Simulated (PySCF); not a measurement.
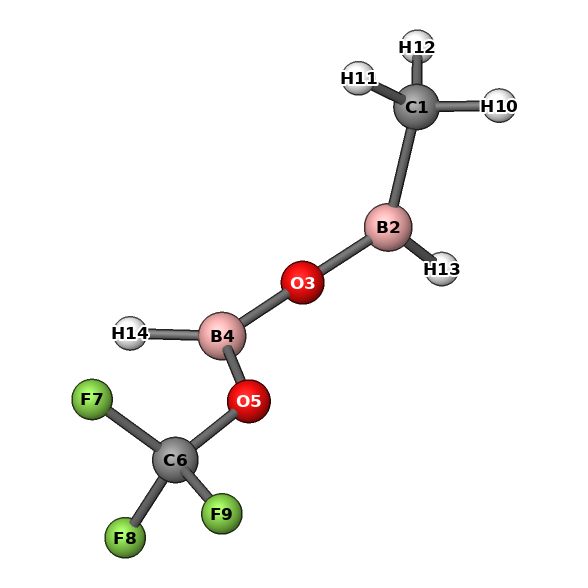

The questions are on ESP-fitted charges. The geometry was computed by an optimisation with GFN2-xTB. No frequency run is at hand to confirm it as a minimum. Level of theory: PBE0/pcSseg-1, gas phase (PySCF 2.14.0).

Which atom carries the highest charge (most positive or least negative)?

C6 (0.71 e).

And the lowest?

C1 (−0.68 e).

Give the ESP-fitted charges atom by atom.

```
atom  value (e)
  C1      −0.68
  B2       0.66
  O3      −0.46
  B4       0.62
  O5      −0.41
  C6       0.71
  F7      −0.22
  F8      −0.22
  F9      −0.20
 H10       0.16
 H11       0.16
 H12       0.15
 H13      −0.17
 H14      −0.12
```

The geometry is semi-empirical. Around B such bond lengths and angles can be off by a tenth of an ångström or more and by several degrees, and values that hang on the shape move with them.

Timing: the PBE0/pcSseg-1 NMR shielding run behind this (14 atoms in its input) needed 54 s on one thread of Arm Neoverse N1, with a peak memory of 0.87 GiB. The host was shared with other jobs.
